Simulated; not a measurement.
Below: the transmission against energy of (2,2) C nanotube, divacancy of C and C.

Method: DFT PBE, plane waves, PAW; transmission of a junction in a wire. Settings: cutoff 340 eV, 1×1×4 k-mesh, Fermi-Dirac occupations, smearing width 0.05 eV, defect divacancy of C and C. The program's warnings: cutoff below recommended and xc potential rough in thin density. The program calls the step of the lead's Hamiltonian too large.

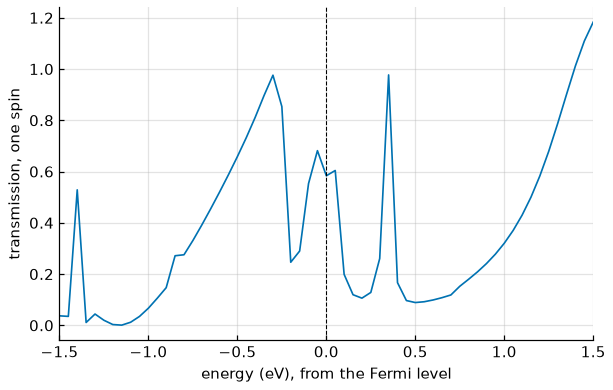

Transmission, one spin, plotted against energy.

What are the main numbers here, and why do they look so?

At the Fermi level the transmission is 0.584. Each channel passes at most one electron wave, so a value between whole numbers means that at least one channel is partly reflected.

The transmission, one spin by energy, zero at the Fermi level:

```csv
energy (eV),"transmission, one spin"
-1.400,0.529
-1.200,0.00311
-1.000,0.0669
-0.800,0.275
-0.600,0.520
-0.400,0.811
-0.300,0.976
-0.200,0.246
-0.050,0.682
0.000,0.584
0.200,0.106
0.350,0.977
0.400,0.167
0.600,0.0990
0.800,0.180
1.000,0.320
1.200,0.583
1.400,1.01
```

Run time: 3.1 min on 8 threads of Arm Neoverse V2, shared host (SCF, transmission and DOS, PBE, C, 70 atoms, k-mesh 1×1×4, cutoff 340 eV).

[Logs are printed without paths, hosts, clocks, repeated set-up lines and the standing remarks that a program may print on its own settings, such as how far it seeks lower states.]

[Hosts, paths, dates, database ids (printed as entryN), source tags and the programs' standing remarks are cut or masked in the printed files.]
